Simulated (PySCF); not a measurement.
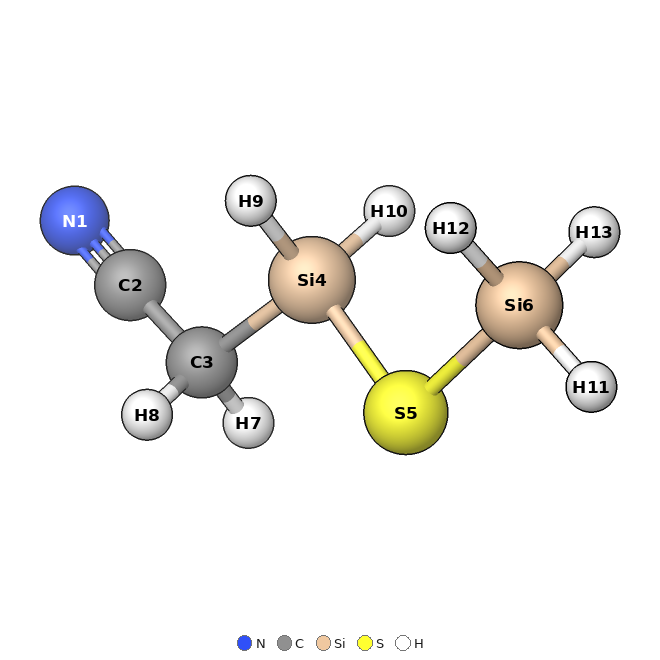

Computed geometry: PBE0-D3(BJ)/def2-SVP optimisation. No frequency run is at hand to confirm it as a minimum. Level of theory: delta-SCF UKS SCAN, pcX-2 on the ionised atom, pcseg-1 elsewhere, non-relativistic (PySCF 2.14.0).

Give the core-electron binding energies (to vacuum; p and d levels without spin–orbit splitting) of N1 1s, C2 1s, C3 1s, Si4 1s, Si4 2p, S5 1s, S5 2p, Si6 1s, Si6 2p.

```
atom  level  binding energy (eV)
  N1     1s                404.7
  C2     1s                292.3
  C3     1s                291.9
 Si4     1s               1843.2
 Si4     2p                107.9
  S5     1s               2469.1
  S5     2p                169.6
 Si6     1s               1843.1
 Si6     2p                107.9
```

Timing: the PySCF run behind this (13 atoms in its input) needed 89 s (wall time) on one thread of Arm Neoverse N1, with a peak memory of 0.64 GiB. The host was shared with other jobs.
